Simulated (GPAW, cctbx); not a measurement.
# Spherical atoms fitted to a bonded crystal: SiO₂

SiO₂, tetragonal, space group P4₁2₁2 (No. 92), with a = 5.056 Å and c = 7.058 Å. X-ray intensities were simulated from a PBE density from GPAW (a 550 eV cutoff and 4 × 4 × 3 k-points), with known thermal motion and noise (60,000 counts for the strongest reflection, and 1 % on top), and then refined in cctbx with spherical atoms, as is usual. The goodness of fit tells how far the misfit exceeds the noise, for three ranges of the data; d is the spacing of the reflecting planes.

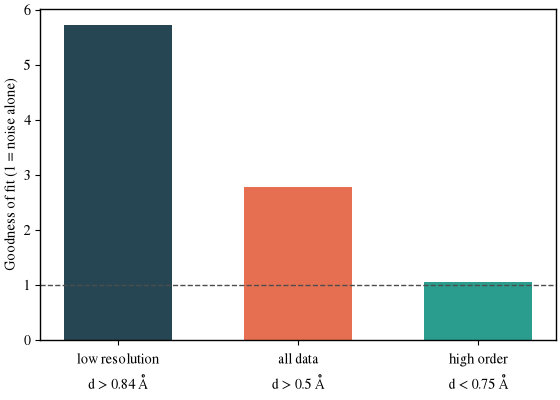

With the low-resolution data alone the goodness of fit is 5.7, with the high-order data 1.0. The shared and shifted outer electrons show at low angles; at high angles the cores do nearly all of the scattering, and they stay spherical. In all three fits the displacement parameters stay within 5 % or three standard uncertainties of the true ones.

| data | unique reflections | goodness of fit | R1 (%) |
| --- | --- | --- | --- |
| low resolution | 160 | 5.72 | 1.45 |
| all data | 758 | 2.78 | 1.10 |
| high order | 531 | 1.04 | 0.91 |

Wall times of the underlying runs (SiO2), on shared hosts:

| program | run | level | atoms | k-mesh | cutoff | hardware | runs | wall time |
| --- | --- | --- | --- | --- | --- | --- | --- | --- |
| GPAW | SCF and density | PBE | 12 | 4×4×3 | 550 eV | 8 MPI ranks of Arm Neoverse N1 | 1 | 27 s |
| cctbx | simulated reflections | – | – | – | – | 1 thread of Arm Neoverse N1 | 1 | 0.42 s |
| cctbx | refinement | – | – | – | – | 1 thread of Arm Neoverse N1 | 3 | 0.51 to 0.53 s each |

Each time is that of one step. Some steps read the files of earlier runs, which need not all be listed here.
